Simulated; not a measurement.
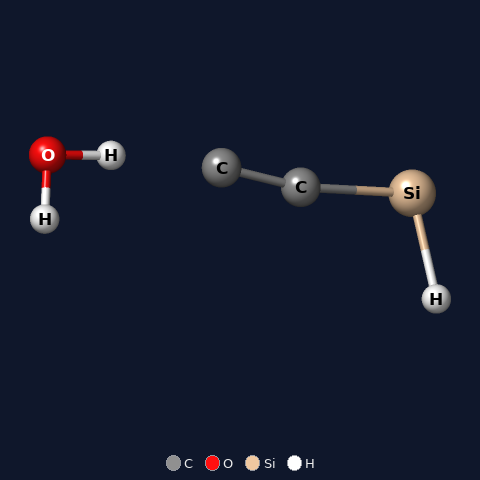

The picture shows the input geometry.

Input file:

```yaml
crystal:
  periodic: [false, false, false]
  atoms:
    - {symbol: C, position_ang: [0.308337, -0.084928, 0.289948]}
    - {symbol: C, position_ang: [0.850587, -0.628658, -0.726623]}
    - {symbol: O, position_ang: [-1.229325, 1.216218, 2.247506]}
    - {symbol: Si, position_ang: [1.851384, -1.473740, -1.958062]}
    - {symbol: H, position_ang: [-0.621295, 0.726285, 1.572476]}
    - {symbol: H, position_ang: [-1.984349, 1.467093, 1.688904]}
    - {symbol: H, position_ang: [0.901069, -1.274956, -3.190460]}
basis:
  gaussian: {orbitals: def2-TZVPD}
total_charge: -1
hamiltonian: {xc: pbe0, dispersion: d4}
relax: {f_tol: 0.005, max_steps: 200}
```

Command:

```sh
dft run in.yaml --threads 2 --pin off --events-out ev --progress --plain --max-ram 4352MiB
```

Output (its end):

```
mean field -12038.64265020 eV, -442.4119573100 hartree, gradient 2.5e-5 eV, S^2 0.000000; 1 other end points of the search recorded, 0 dependent functions left out
the calculation of the forces begins
reference -12038.64269195 eV, -442.4119588442 hartree; 19, 19 occupied and 165, 165 virtual orbitals, 981 factors
Total energy: -12038.75251807 eV, -442.4159948796 hartree
Atom 0 at     0.292352    -0.094926     0.230305 Å, force    -0.001079     0.000854     0.000881 eV/Å
Atom 1 at     0.854055    -0.638183    -0.749058 Å, force    -0.000553     0.000065    -0.001289 eV/Å
Atom 2 at    -1.229031     1.220031     2.262354 Å, force     0.000278    -0.000397    -0.000544 eV/Å
Atom 3 at     1.854156    -1.470181    -1.957493 Å, force     0.001673    -0.001336    -0.001829 eV/Å
Atom 4 at    -0.644892     0.744596     1.597778 Å, force    -0.000271     0.000222     0.000668 eV/Å
Atom 5 at    -1.981495     1.477301     1.725937 Å, force     0.000023     0.000159     0.000211 eV/Å
Atom 6 at     0.931263    -1.291325    -3.186134 Å, force    -0.000072     0.000432     0.001902 eV/Å
Dipole moment:    -0.061026    -0.094689    -0.498442 e Å
```

Cost: the PBE0-D4/def2-TZVPD run behind this (7 atoms in its input) took 31 s of wall time on 2 threads of Arm Neoverse V1. The host was shared with other jobs. The program was a development build.
